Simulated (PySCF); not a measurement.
```xyz
12
charge 0, multiplicity 1
C     2.0812   -0.5085    0.1260
C     1.1439    0.4272    0.2761
Cl    1.4186    1.7583    1.3745
C    -0.1841    0.4698   -0.4137
C    -1.3738    0.3511    0.5321
H     3.0270   -0.4705    0.6686
H     1.9064   -1.3394   -0.5614
H    -0.2008   -0.3440   -1.1558
H    -0.2518    1.4171   -0.9762
H    -1.3631    1.1599    1.2774
H    -2.3207    0.4127   -0.0242
H    -1.3541   -0.6075    1.0723
```

Work out the structure from the coordinates.

The molecule is C4H7Cl. As SMILES it reads `C=C(Cl)CC`. It has no ring. Among its groups: alkene, C–Cl bond. The point group is C1. Coordination: 2 C trigonal planar; 2 C tetrahedral.

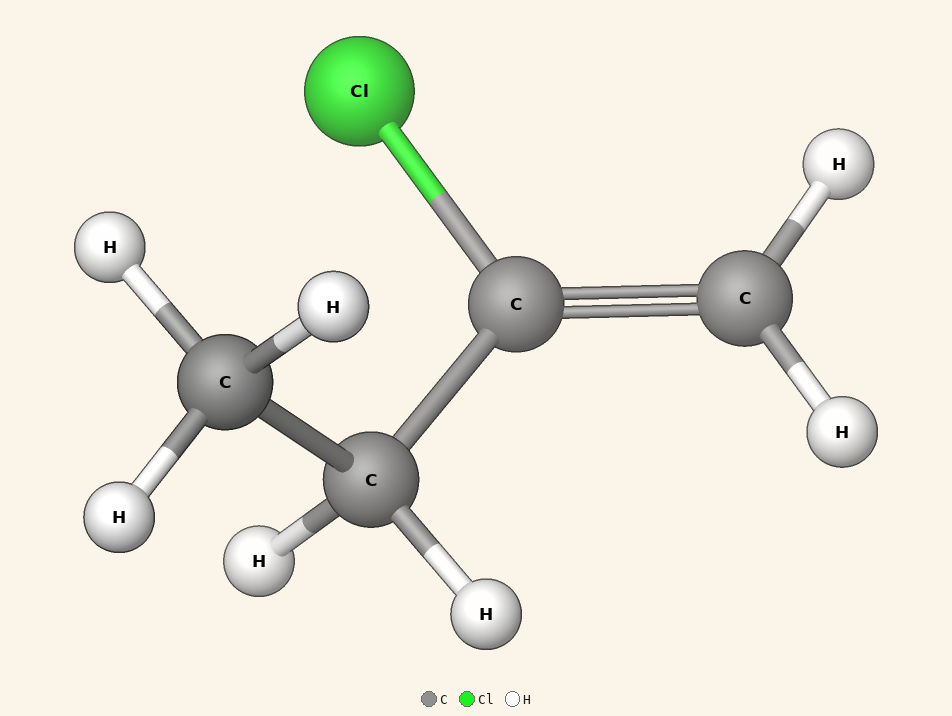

Figure made from data computed with PySCF.

The B3LYP/pcJ-1 indirect spin-spin coupling run behind this (12 atoms in its input) took 17 s on one thread (processor not recorded).
